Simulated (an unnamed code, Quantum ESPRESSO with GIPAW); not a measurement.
# From a model of Ca₃Al₄P₈O₂₉ glass to its ³¹P spectrum

The model of aluminophosphate glass has 44 atoms (Ca₃Al₄P₈O₂₉). It was melted and quenched by classical molecular dynamics and then relaxed with PBE. GIPAW shieldings (PBE, Quantum ESPRESSO) of its 8 P atoms became shifts by a line fitted to 6 measured values of crystals (zero: 85 % H₃PO₄ in water), with a scatter of 0.9 ppm. The spectrum is drawn for fast spinning at 18.8 T, each atom's line broadened by 4 ppm. The legend counts the atoms of each kind, Qⁿ having n bridging oxygens.

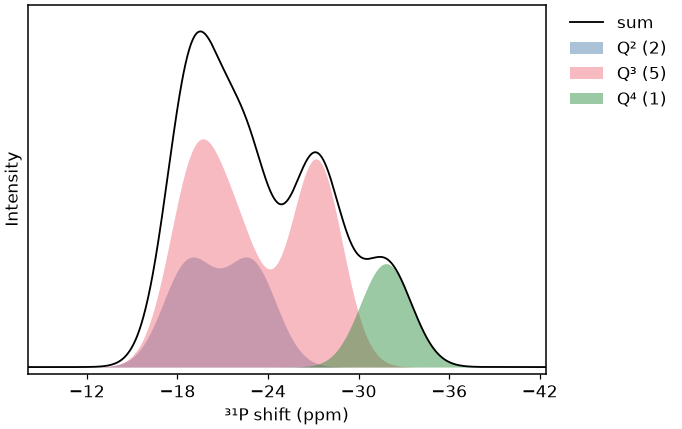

On average the isotropic shift is −20.8 ppm for Q², −23.0 ppm for Q³ and −31.8 ppm for Q⁴ (one atom). Each atom has its own shift. A real glass has so many that they merge into a smooth band; with 8 atoms single humps mean little. With so few atoms and so fast a quench the model tells how the surroundings show in the spectrum, not how common each is in a real glass.

Values given without a source come from calculations.

Wall times in the study that this comes from, which may hold more runs than are used here (PBE, Ca3Al4P8O29, 44 atoms), on shared hosts:

| program | run | k-mesh | cutoff | hardware | wall time |
| --- | --- | --- | --- | --- | --- |
| unnamed code | cell relaxation | 2×2×2 | 420 eV | 8 threads of Intel Xeon at 2.60GHz (Ice Lake) | 4.4 min |
| unnamed code | SCF and fields at the nuclei | 2×2×2 | 420 eV | 8 threads of Intel Xeon at 2.60GHz (Ice Lake) | 11 s |

Each time is that of one step. Some steps read the files of earlier runs, which need not all be listed here.

[This study's Quantum ESPRESSO runs used a patched development version (8.0dev).]
